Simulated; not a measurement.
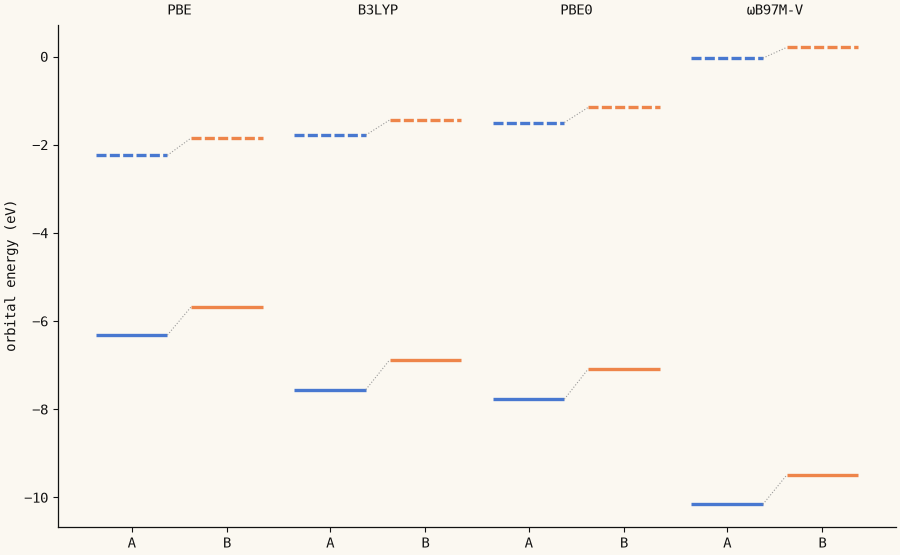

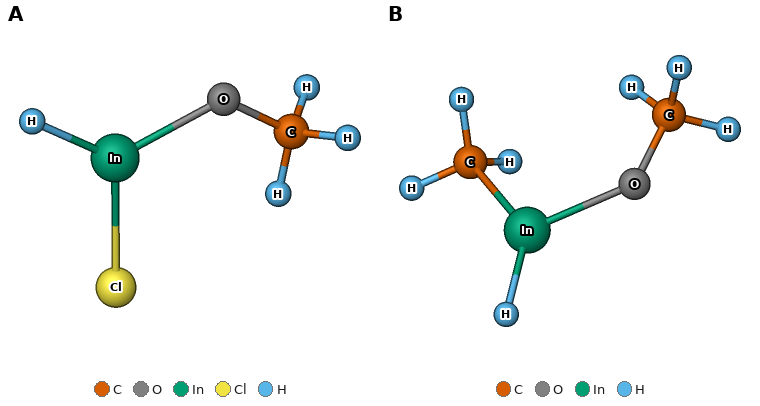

One change: A, CH₄ClInO (SMILES C[O][InH][Cl]), becomes B, C₂H₇InO (SMILES C[O][InH][CH3]). Cl on In is replaced by CH₃. HOMO (solid) and LUMO (dashed) computed in def2-TZVPP at PBE0-D4/def2-TZVP geometries, both minima by their frequencies, gas phase. Empty levels above zero depend strongly on the basis.

Q: What does the change do to HOMO and LUMO?

A: PBE: the HOMO rises by 0.64 eV, the LUMO rises by 0.39 eV, and the separation goes from 4.08 to 3.83 eV. B3LYP: the HOMO rises by 0.67 eV, the LUMO rises by 0.34 eV, and the separation goes from 5.77 to 5.44 eV. PBE0: the HOMO rises by 0.68 eV, the LUMO rises by 0.34 eV, and the separation goes from 6.27 to 5.93 eV. ωB97M-V: the HOMO rises by 0.66 eV, the LUMO rises by 0.24 eV, and the separation goes from 10.12 to 9.70 eV.

Q: Do the functionals agree on the effect?

A: They agree on the direction for both levels; the HOMO shift lies between 0.64 and 0.68 eV and the LUMO shift between 0.24 and 0.39 eV, while the separations themselves differ by up to 6.0 eV between functionals.

Note: core potentials past krypton; spin-orbit coupling is left out, and with In it can shift these values; one conformer of each flexible molecule.
